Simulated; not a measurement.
# Co(0001) / 5 layers hBN / Co(0001) under bias, part 2 of 4

How much leaks through the barrier in Co(0001) / 5 layers hBN / Co(0001)?

unnamed code; plane-wave DFT, PBE+D3(BJ), PAW files, collinear spin; relaxation of a short slab with its lowest layers held (the session's first sound run).

So far: The structure; Relaxing the junction's middle.

### 2. Relaxing the junction's middle (continued)

The steps of the relaxation:

| step | energy less that of the first step (eV) | largest force component (eV/Å) |
| --- | --- | --- |
| 1 | 0.0000 | 1.3284 |
| 2 | -0.2383 | 0.5148 |
| 3 | -0.2928 | 0.2351 |
| 4 | -0.3049 | 0.0321 |
| 5 | -0.3068 | 0.0067 |
| 6 | -0.3099 | 0.0569 |
| 7 | -0.3118 | 0.0695 |
| 8 | -0.3142 | 0.0726 |
| 9 | -0.3150 | 0.0301 |
| 10 | -0.3151 | 0.0102 |

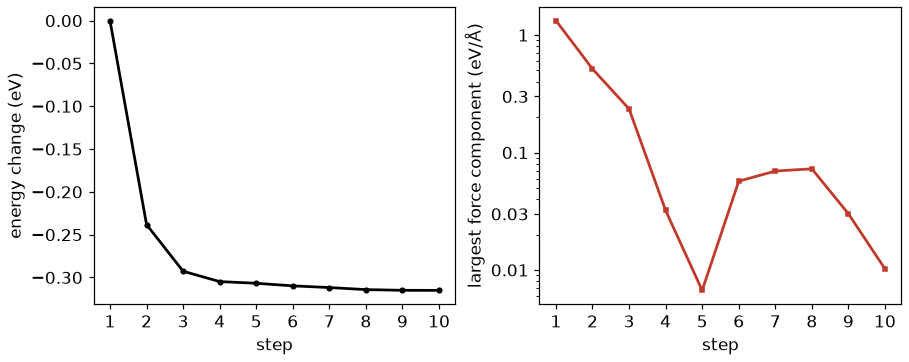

Energy and largest force along the relaxation.

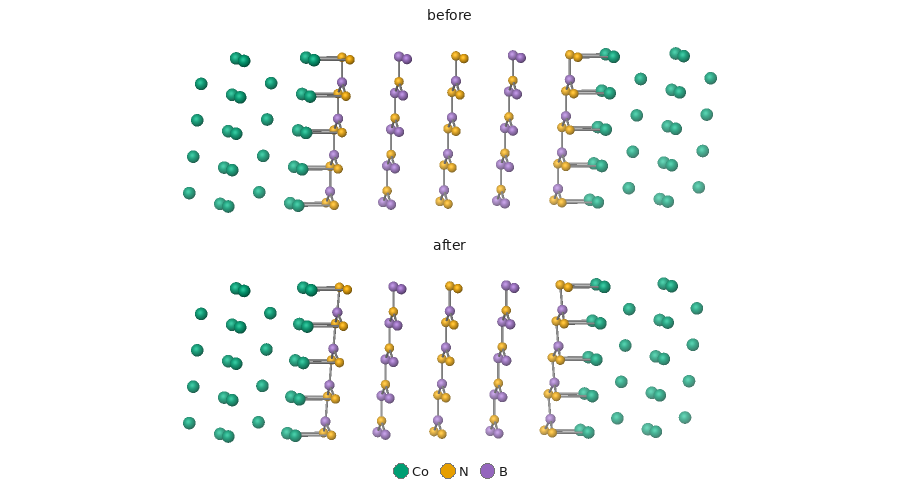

The structure before and after the relaxation, drawn at the same scale. Bonds to atoms that aren't drawn are left out.

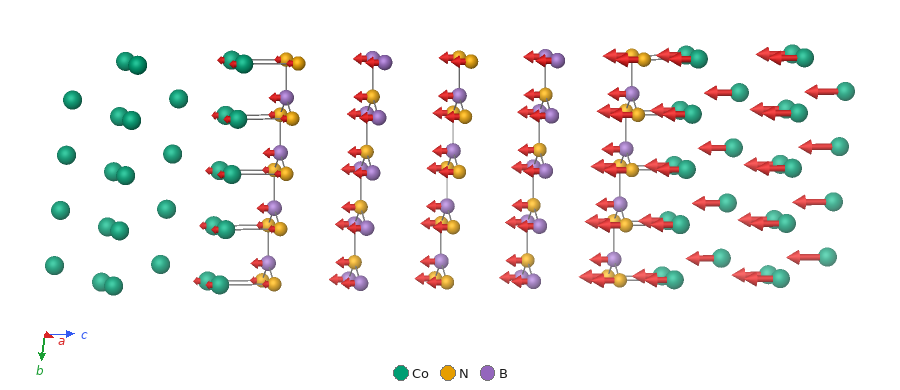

Displacements in the relaxation, exaggerated; the longest in the cell stands for 0.81 Å. Bonds to atoms that aren't drawn are left out. 1×4×1 cells are drawn. Some periodic images of atoms are drawn too.

The atoms that moved most (Å):

| atom | dx | dy | dz | length |
| --- | --- | --- | --- | --- |
| Co18 | 0.000 | 0.000 | -0.806 | 0.806 |
| Co17 | 0.000 | 0.000 | -0.700 | 0.700 |
| Co16 | 0.000 | 0.000 | -0.672 | 0.672 |
| N13 | 0.000 | 0.000 | -0.563 | 0.563 |
| Co15 | 0.000 | 0.000 | -0.550 | 0.550 |
| B14 | 0.000 | 0.000 | -0.440 | 0.440 |
| N11 | 0.000 | 0.000 | -0.388 | 0.388 |
| B12 | 0.000 | 0.000 | -0.388 | 0.388 |

The relaxed structure:

```cif
data_structure
_symmetry_space_group_name_H-M 'P 1'
_symmetry_Int_Tables_number 1
_cell_length_a 2.5054
_cell_length_b 2.5054
_cell_length_c 44.7879
_cell_angle_alpha 90.000
_cell_angle_beta 90.000
_cell_angle_gamma 120.000
_cell_volume 243.47
loop_
_atom_site_label
_atom_site_type_symbol
_atom_site_fract_x
_atom_site_fract_y
_atom_site_fract_z
_atom_site_occupancy
Co1 Co 0.33333 0.66667 0.13396 1
Co2 Co 0.00000 0.00000 0.17962 1
Co3 Co 0.33333 0.66667 0.22428 1
Co4 Co 0.00000 0.00000 0.26726 1
N5 N 0.00000 0.00000 0.31442 1
B6 B 0.33333 0.66667 0.31166 1
N7 N 0.33333 0.66667 0.38488 1
B8 B 0.00000 0.00000 0.38488 1
N9 N 0.00000 0.00000 0.45856 1
B10 B 0.33333 0.66667 0.45856 1
N11 N 0.33333 0.66667 0.53220 1
B12 B 0.00000 0.00000 0.53220 1
N13 N 0.00000 0.00000 0.60263 1
B14 B 0.33333 0.66667 0.60540 1
Co15 Co 0.00000 0.00000 0.64982 1
Co16 Co 0.33333 0.66667 0.69275 1
Co17 Co 0.00000 0.00000 0.73777 1
Co18 Co 0.33333 0.66667 0.78106 1
```

This step gave:

| Item | Value |
| --- | --- |
| free energy | -43723.0050 eV |
| energy at zero smearing | -43722.8792 eV |
| Fermi energy | 7.960 eV |
| magnetization | 13.01 μB |
| absolute magnetization | 14.48 μB |

The largest force component on a free atom ends at 0.010 eV/Å, under the tolerance of 0.03, after 10 steps.

### 3. Current against voltage

This step: plane-wave DFT, PBE, PAW files, collinear spin; density and current solved under bias between two reservoirs (Landauer), middle relaxed in a short slab, bulk layers laid on.

System of this step: Co(0001) / 5 layers hBN / Co(0001). The cell holds 35 atoms: 25 Co, 5 N and 5 B. Cell: a = 2.505 Å, b = 2.505 Å, c = 77.875 Å, α = 90.0°, β = 90.0°, γ = 120.0°. It derives from BN and Co. Regions: left lead, 13 atoms (13 Co); barrier, 10 atoms (5 N and 5 B); right lead, 12 atoms (12 Co). Vacuum lies along c.

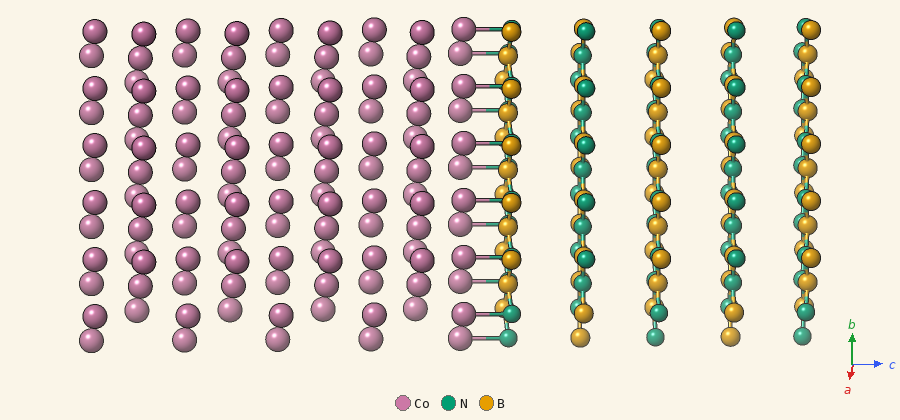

The cell of this step (cobalt pink, nitrogen teal, boron orange). Drawn is a stretch of 31 Å of the 64 Å that the atoms span along c, seen along the normal of the bc plane, with neighbouring cells across it.

input.yaml

```yaml
crystal:
  lattice:
    - [2.5054, 0.0, 0.0]
    - [-1.2527, 2.1697400466, 0.0]
    - [0.0, 0.0, 77.8753828855]
  atoms:
    - { symbol: Co, position: [0.0, 0.0, 0.0898871985], spin: 2.0 }
    - { symbol: Co, position: [0.3333333333, 0.6666666667, 0.1161426071], spin: 2.0 }
    - { symbol: Co, position: [0.0, 0.0, 0.1423980158], spin: 2.0 }
    - { symbol: Co, position: [0.3333333333, 0.6666666667, 0.1686534244], spin: 2.0 }
    - { symbol: Co, position: [0.0, 0.0, 0.194908833], spin: 2.0 }
    - { symbol: Co, position: [0.3333333333, 0.6666666667, 0.2211642417], spin: 2.0 }
    - { symbol: Co, position: [0.0, 0.0, 0.2474196503], spin: 2.0 }
    - { symbol: Co, position: [0.3333333333, 0.6666666667, 0.2736750589], spin: 2.0 }
    - { symbol: Co, position: [0.0, 0.0, 0.2999304676], spin: 2.0 }
    - { symbol: Co, position: [0.3333333333, 0.6666666667, 0.3261858762], spin: 2.0 }
    - { symbol: Co, position: [0.0, 0.0, 0.3524412848], spin: 2.0 }
    - { symbol: Co, position: [0.3333333333, 0.6666666667, 0.3781303175], spin: 2.0 }
    - { symbol: Co, position: [0.0, 0.0, 0.4028491323], spin: 2.0 }
    - { symbol: "N", position: [0.0, 0.0, 0.4299700916] }
    - { symbol: B, position: [0.3333333333, 0.6666666667, 0.4283838135] }
    - { symbol: "N", position: [0.3333333333, 0.6666666667, 0.470495284] }
    - { symbol: B, position: [0.0, 0.0, 0.4704922522] }
    - { symbol: "N", position: [0.0, 0.0, 0.5128706678] }
    - { symbol: B, position: [0.3333333333, 0.6666666667, 0.5128697294] }
    - { symbol: "N", position: [0.3333333333, 0.6666666667, 0.5552171772] }
    - { symbol: B, position: [0.0, 0.0, 0.5552178498] }
    - { symbol: "N", position: [0.0, 0.0, 0.5957265438] }
    - { symbol: B, position: [0.3333333333, 0.6666666667, 0.5973163345] }
    - { symbol: Co, position: [0.0, 0.0, 0.6228648578], spin: 2.0 }
    - { symbol: Co, position: [0.3333333333, 0.6666666667, 0.6475587152], spin: 2.0 }
    - { symbol: Co, position: [0.0, 0.0, 0.6738141238], spin: 2.0 }
    - { symbol: Co, position: [0.3333333333, 0.6666666667, 0.7000695324], spin: 2.0 }
    - { symbol: Co, position: [0.0, 0.0, 0.7263249411], spin: 2.0 }
    - { symbol: Co, position: [0.3333333333, 0.6666666667, 0.7525803497], spin: 2.0 }
    - { symbol: Co, position: [0.0, 0.0, 0.7788357583], spin: 2.0 }
    - { symbol: Co, position: [0.3333333333, 0.6666666667, 0.805091167], spin: 2.0 }
    - { symbol: Co, position: [0.0, 0.0, 0.8313465756], spin: 2.0 }
    - { symbol: Co, position: [0.3333333333, 0.6666666667, 0.8576019842], spin: 2.0 }
    - { symbol: Co, position: [0.0, 0.0, 0.8838573929], spin: 2.0 }
    - { symbol: Co, position: [0.3333333333, 0.6666666667, 0.9101128015], spin: 2.0 }
magnetization:
  spin_polarized: true
kpoints:
  mp_grid: { grid: [9, 9, 1] }
hamiltonian:
  xc: pbe
scf:
  occupations: { method: fermi_dirac, width: 0.1 }
  max_iter: 80
output:
  current_voltage:
    leads: [[4, 6], [29, 31]]
    bias: [0.25, 0.5, 1.0]
    kmesh: [24, 24]
    de: 0.036
    electrode_ends: [12, 23]
  write_potential: true
  write_density: true
  volumetric_format: npy
  elf: true
```

The run is started by

```
> dft run input.yaml --threads 4 --pin off --max-ram 15360MiB --backend cpu --events-out ev --progress --plain --runs-dir out
```

Numbers of over 12 decimals in the logs are rounded to 6 here.

The program printed:

```text
[...]
Crystal: 35 atoms, lattice volume = 423.336 Å³
Basis set: ecut = 420 eV, 8235 PW (Γ)
Bands: 309, of which v1, the nominal top of the filled ones, is band 233 counted from 1 (232 counted from 0)
Symmetry: 6 space group operations
[...]
k-points: 12 of 81 (time reversal used)
[...]
Starting moments: Σ|m| = 50 μB on 25 of 35 sites
[...]
SCF iter   1: F=—  HF=-130861.804987 eV  |F-HF|=—  |Δ(HF+E_count)|=         —  Δρ=7.00e-2 (↑5.43e-2 ↓7.00e-2)  dr2=7.67e1  dr2_m=1.14e0  M=43.925 μB ∫|m|=45.807 μB  β_m=0.30  ethr=3.10e-3  ⟨swp⟩=6.1  Hψ=28484  notcnv=0  defer=457
[...]
SCF iter  17: F=-130863.295150 eV  HF=-130863.295150 eV  |F-HF|=1.53e-8  |Δ(HF+E_count)|=   6.75e-9  Δρ=4.41e-7 (↑2.85e-7 ↓4.41e-7)  dr2=1.54e-8  dr2_m=3.42e-10  M=39.511 μB ∫|m|=43.995 μB  ethr=7.37e-12  ⟨swp⟩=10.5  Hψ=35570  notcnv=0
SCF 1 converged in 17 iterations: F = -130863.295150 eV  dr2 = 1.54e-8
[...]
bias +0 V, iteration  1: dr2 1.75e-1 eV, mean Fermi level 12.7967 eV
bias +0 V, iteration  2: dr2 6.71e-2 eV, mean Fermi level 12.7978 eV
bias +0 V, iteration  3: dr2 6.80e-3 eV, mean Fermi level 12.7965 eV
bias +0 V, iteration  4: dr2 2.60e-3 eV, mean Fermi level 12.8004 eV
bias +0 V, iteration  5: dr2 1.52e-3 eV, mean Fermi level 12.7973 eV
bias +0 V, iteration  6: dr2 2.83e-4 eV, mean Fermi level 12.7977 eV
bias +0 V, iteration  7: dr2 5.20e-5 eV, mean Fermi level 12.7976 eV
bias +0 V, iteration  8: dr2 1.17e-5 eV, mean Fermi level 12.7982 eV
bias +0 V, iteration  9: dr2 6.52e-6 eV, mean Fermi level 12.7983 eV
bias +0 V, iteration 10: dr2 5.97e-6 eV, mean Fermi level 12.7983 eV
bias +0 V, iteration 11: dr2 1.49e-6 eV, mean Fermi level 12.7983 eV
bias +0 V, iteration 12: dr2 3.95e-7 eV, mean Fermi level 12.7983 eV
bias +0 V, iteration 13: dr2 6.21e-8 eV, mean Fermi level 12.7983 eV
bias +0.25 V, iteration  1: dr2 4.27e2 eV, mean Fermi level 12.7920 eV
bias +0.25 V, iteration  2: dr2 1.49e2 eV, mean Fermi level 12.7958 eV
bias +0.25 V, iteration  3: dr2 5.07e0 eV, mean Fermi level 12.7940 eV
bias +0.25 V, iteration  4: dr2 2.56e-1 eV, mean Fermi level 12.7931 eV
bias +0.25 V, iteration  5: dr2 1.76e-1 eV, mean Fermi level 12.7981 eV
bias +0.25 V, iteration  6: dr2 4.98e-3 eV, mean Fermi level 12.7955 eV
bias +0.25 V, iteration  7: dr2 3.26e-4 eV, mean Fermi level 12.7955 eV
bias +0.25 V, iteration  8: dr2 1.86e-3 eV, mean Fermi level 12.7942 eV
bias +0.25 V, iteration  9: dr2 1.99e-3 eV, mean Fermi level 12.7957 eV
bias +0.25 V, iteration 10: dr2 9.31e-5 eV, mean Fermi level 12.7950 eV
bias +0.25 V, iteration 11: dr2 1.22e-4 eV, mean Fermi level 12.7951 eV
bias +0.25 V, iteration 12: dr2 8.30e-5 eV, mean Fermi level 12.7950 eV
bias +0.25 V, iteration 13: dr2 4.42e-6 eV, mean Fermi level 12.7950 eV
bias +0.25 V, iteration 14: dr2 3.12e-6 eV, mean Fermi level 12.7950 eV
bias +0.25 V, iteration 15: dr2 2.35e-6 eV, mean Fermi level 12.7950 eV
bias +0.25 V, iteration 16: dr2 1.17e-6 eV, mean Fermi level 12.7950 eV
bias +0.25 V, iteration 17: dr2 1.36e-7 eV, mean Fermi level 12.7950 eV
bias +0.25 V, iteration 18: dr2 9.12e-9 eV, mean Fermi level 12.7950 eV
bias +0.5 V, iteration  1: dr2 6.35e-6 eV, mean Fermi level 12.7917 eV
bias +0.5 V, iteration  2: dr2 5.06e-7 eV, mean Fermi level 12.7916 eV
bias +0.5 V, iteration  3: dr2 1.40e-6 eV, mean Fermi level 12.7916 eV
bias +0.5 V, iteration  4: dr2 1.14e-6 eV, mean Fermi level 12.7916 eV
bias +0.5 V, iteration  5: dr2 2.37e-7 eV, mean Fermi level 12.7916 eV
bias +0.5 V, iteration  6: dr2 7.08e-8 eV, mean Fermi level 12.7916 eV
bias +1 V, iteration  1: dr2 4.21e-5 eV, mean Fermi level 12.7849 eV
bias +1 V, iteration  2: dr2 7.16e-5 eV, mean Fermi level 12.7851 eV
bias +1 V, iteration  3: dr2 3.03e-5 eV, mean Fermi level 12.7852 eV
bias +1 V, iteration  4: dr2 7.80e-5 eV, mean Fermi level 12.7852 eV
bias +1 V, iteration  5: dr2 9.40e-6 eV, mean Fermi level 12.7854 eV
bias +1 V, iteration  6: dr2 4.07e-6 eV, mean Fermi level 12.7853 eV
bias +1 V, iteration  7: dr2 1.17e-7 eV, mean Fermi level 12.7853 eV
bias +1 V, iteration  8: dr2 1.86e-8 eV, mean Fermi level 12.7854 eV
transmission: 696 of 6954 steps passed
transmission: 1396 of 6954 steps passed
[...]
transmission: 6954 of 6954 steps passed
[...]
SCF converged after 17 iterations
Magnetization: 39.5106 μB (252.2553 up, 212.7447 down)
Absolute magnetization: 44.0103 μB (∫|ρ↑−ρ↓|, with the PAW one-centre terms)
[...]
Per-site moments (μB) at R_I (Å): [(1.771805, 1.033141), (1.690389, 1.033141), (1.651650, 1.033141), (1.660292, 1.033141), (1.656218, 1.033141), (1.654366, 1.033141), (1.657715, 1.033141), (1.661831, 1.033141), (1.655798, 1.033141), (1.665170, 1.033141), (1.644961, 1.018342), (1.634187, 0.993253), (1.566457, 0.871223), (0.00704846, 0.598850), (-0.00931975, 0.598850), (0.000442884, 0.596679), (-4.048077386109523e-5, 0 [...]
Free energy (F): -130863.295150 eV
[...]
Internal energy: -130862.477709 eV  (E = F + TS)
E sigma→0 (E₀):  -130862.886429 eV
Entropy (-TS):   -0.817440 eV (-23.355 meV/atom)
Fermi energy:    12.793874 eV
[...]
--- Band table (eV; the first three rows and the last of 24) ---
  k-point 0 ↑: bands = [... 229 lower, 11.2499, 11.3566, 11.3566, 11.3986, 11.4047, 11.4047, 11.5002, 11.5002, ... 72 higher]
  k-point 1 ↑: bands = [... 229 lower, 11.0518, 11.1425, 11.1662, 11.1691, 11.2065, 11.2715, 11.3117, 11.3185, ... 72 higher]
  k-point 2 ↑: bands = [... 229 lower, 11.1855, 11.1913, 11.2130, 11.2452, 11.2707, 11.3497, 11.3678, 11.3894, ... 72 higher]
  k-point 11 ↓: bands = [... 229 lower, 13.7258, 13.7354, 13.7384, 13.7514, 13.7537, 13.7551, 13.7764, 13.7818, ... 72 higher]
--- Current–voltage curve ---
  leads      : [4, 6] from 7.00 to 27.45 and [29, 31] from 50.43 to 70.88 Å, reservoirs outside 20.01 and 57.86
  electrodes : end at 31.37 and 48.51 Å
  density    : 338 bands, filled at a thermal energy of 1.000e-1 eV; current at 300 K
  bias (V)   current (A)   every other point   every other energy   edges, levels   drop (V)   electrons moved   misfit (meV)   iterations
        +0      0.0000e0            0.0000e0             0.0000e0        0.0000e0     +0.000            0.00e0           21.3   13
     +0.25    1.3760e-11          1.3891e-11           1.3766e-11      9.7959e-12     +0.250           1.04e-3           21.4   18
      +0.5    2.6755e-11          2.7124e-11           2.6759e-11      1.4079e-10     +0.499           2.07e-3           21.5   6
        +1    5.1573e-11          5.1066e-11           5.1451e-11       1.5234e-9     +0.998           4.15e-3           21.8   8
  At 0 V the conductance is 5.6264e-11 S, 1.0350e9 S/m².
```

Wall time 48 min (4 threads of Arm Neoverse V1, shared host); peak memory 5.7 GiB; 3 h of CPU time.

Numbers from this step:

* free energy: -130863.2951 eV
* energy at zero smearing: -130862.8864 eV
* Fermi energy: 12.79 eV
* magnetization: 39.51 μB
* absolute magnetization: 44.01 μB
* conductance at 0 V: 1.04e9 S/m²
* conductance at 0 V per cell: 7.26e-7 G₀
* current at 0.25 V: 1.38e-11 A
* voltage drop at 0.25 V: 0.2496 V
* current at 0.5 V: 2.68e-11 A
* voltage drop at 0.5 V: 0.4991 V
* current at 1 V: 5.16e-11 A
* voltage drop at 1 V: 0.9982 V
* cell area: 5.436 Å²
* I/V at the lowest positive bias, per cell: 7.10e-7 G₀

Cell area 5.436 Å². Table of current through one cell by bias:

| bias (V) | I (pA) | current ampere up (pA) | current_ampere down (pA) |
| --- | --- | --- | --- |
| 0.000 | 0 | 0 | 0 |
| 0.250 | 13.8 | 11.9 | 1.83 |
| 0.500 | 26.8 | 23.3 | 3.46 |
| 1.000 | 51.6 | 41.9 | 9.68 |

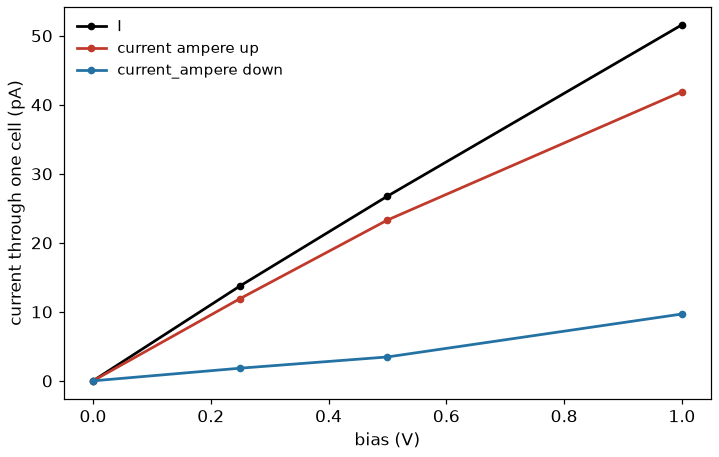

Current through one cell, plotted against bias.

Curves for up to five of the biases; the window between the two Fermi levels is ±V/2. Transmission per spin, zone mean, spin up against energy, zero at the mean Fermi level; read off at these points:

| energy (eV) | 0 V | 0.25 V | 0.5 V | 1 V |
| --- | --- | --- | --- | --- |
| -0.6 | - | - | - | 5.2e-7 |
| -0.4 | - | - | 1.0e-6 | 8.2e-7 |
| -0.2 | 1.2e-6 | 1.2e-6 | 1.2e-6 | 1.0e-6 |
| 0.0 | 1.3e-6 | 1.2e-6 | 1.2e-6 | 1.1e-6 |
| 0.2 | 1.3e-6 | 1.3e-6 | 1.2e-6 | 1.2e-6 |
| 0.4 | - | - | 1.3e-6 | 1.2e-6 |
| 0.6 | - | - | - | 1.2e-6 |

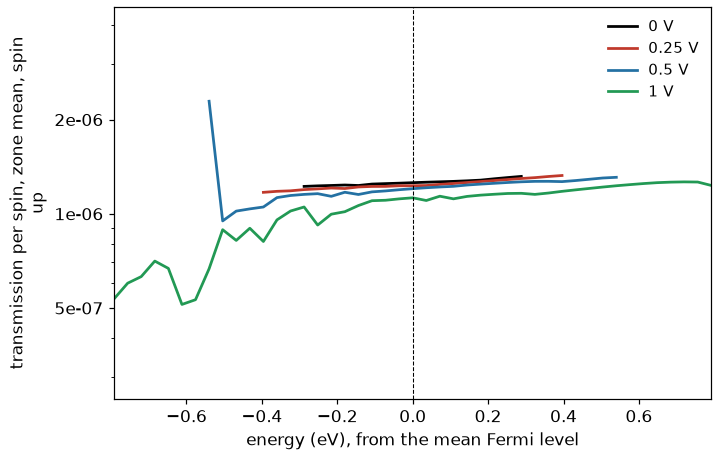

Transmission per spin, zone mean, spin up, plotted against energy.

Curves for up to five of the biases; the window between the two Fermi levels is ±V/2. Table of transmission per spin, zone mean, spin down by energy, zero at the mean Fermi level; read off at these points:

| energy (eV) | 0 V | 0.25 V | 0.5 V | 1 V |
| --- | --- | --- | --- | --- |
| -0.70 | - | - | - | 7.6e-8 |
| -0.60 | - | - | - | 1.2e-7 |
| -0.50 | - | - | 8.7e-8 | 1.2e-7 |
| -0.40 | - | - | 1.1e-7 | 1.5e-7 |
| -0.30 | - | 1.2e-7 | 9.3e-8 | 2.5e-7 |
| -0.22 | 3.4e-7 | 9.6e-8 | 6.9e-8 | 1.5e-7 |
| -0.20 | 3.0e-7 | 9.7e-8 | 8.3e-8 | 1.5e-7 |
| -0.10 | 2.1e-7 | 1.7e-7 | 9.3e-8 | 1.8e-7 |
| -0.07 | 2.3e-7 | 1.9e-7 | 1.3e-7 | 2.6e-7 |
| 0.00 | 1.7e-7 | 1.9e-7 | 1.9e-7 | 6.9e-8 |
| 0.10 | 2.3e-7 | 2.4e-7 | 2.3e-7 | 1.5e-7 |
| 0.20 | 3.0e-7 | 2.6e-7 | 2.7e-7 | 1.8e-7 |
| 0.30 | - | 3.9e-7 | 3.4e-7 | 4.3e-7 |
| 0.40 | - | - | 5.1e-7 | 5.0e-7 |
| 0.43 | - | - | 5.2e-7 | 5.6e-7 |
| 0.47 | - | - | 3.2e-7 | 1.4e-6 |
| 0.50 | - | - | 4.4e-7 | 6.7e-7 |
| 0.60 | - | - | - | 8.8e-7 |
| 0.70 | - | - | - | 1.2e-6 |

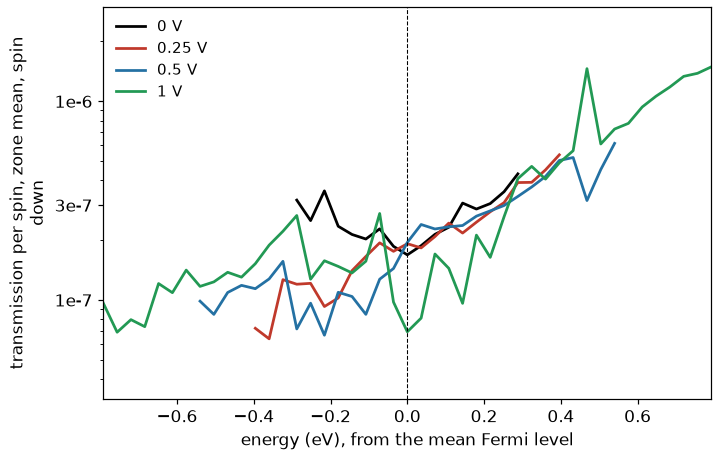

Transmission per spin, zone mean, spin down against energy.

(Part 2 of 4 ends here.)

[Logs are printed without paths, hosts, clocks, repeated set-up lines and the standing remarks that a program may print on its own settings, such as how far it seeks lower states.]

[Hosts, paths, dates, database ids (printed as entryN), source tags and the programs' standing remarks are cut or masked in the printed files.]
